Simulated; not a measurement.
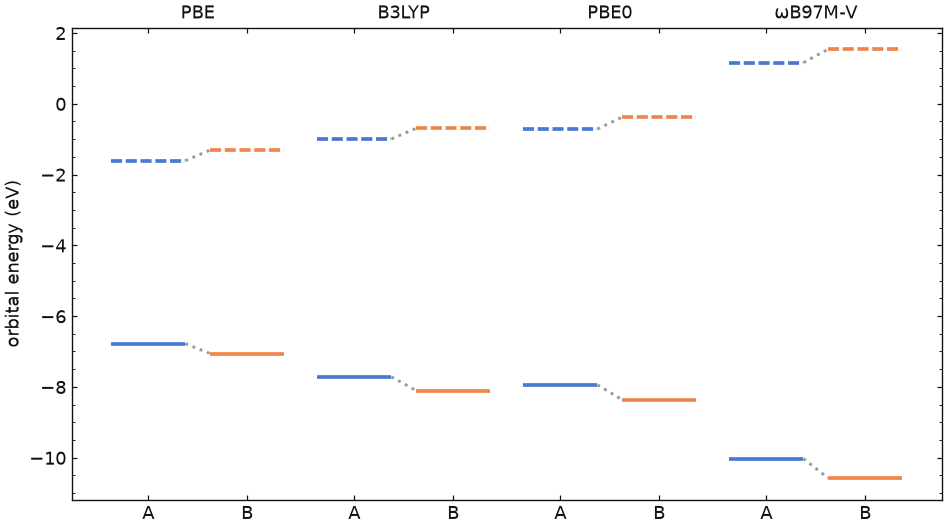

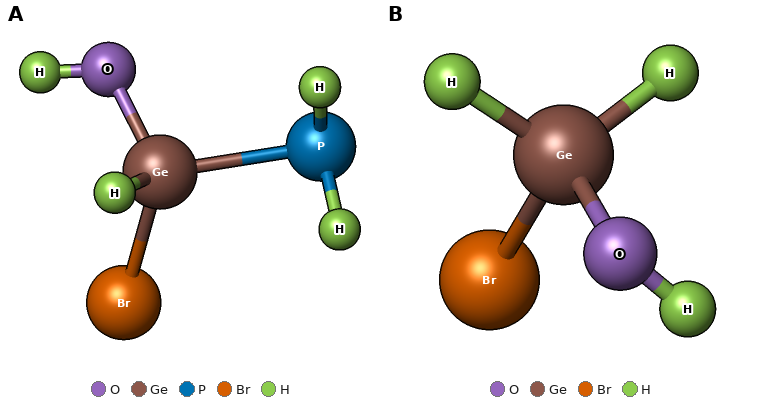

One change: A, GePH₄OBr (SMILES [OH][Ge@H]([PH2])[Br]), becomes B, GeH₃OBr (SMILES [OH][GeH2][Br]). PH₂ on Ge is replaced by H. HOMO (solid) and LUMO (dashed) computed in def2-TZVPP at PBE0-D4/def2-TZVP geometries, both minima by their frequencies, gas phase. Empty levels above zero depend strongly on the basis.

What does the change do to HOMO and LUMO?

Answer. PBE: the HOMO falls by 0.28 eV, the LUMO rises by 0.30 eV, and the separation goes from 5.17 to 5.75 eV. B3LYP: the HOMO falls by 0.39 eV, the LUMO rises by 0.30 eV, and the separation goes from 6.72 to 7.41 eV. PBE0: the HOMO falls by 0.42 eV, the LUMO rises by 0.34 eV, and the separation goes from 7.23 to 7.98 eV. ωB97M-V: the HOMO falls by 0.55 eV, the LUMO rises by 0.38 eV, and the separation goes from 11.19 to 12.12 eV.

Do the functionals agree on the effect?

Answer. They agree on the direction for both levels; the HOMO shift lies between −0.55 and −0.28 eV and the LUMO shift between 0.30 and 0.38 eV, while the separations themselves differ by up to 6.4 eV between functionals.
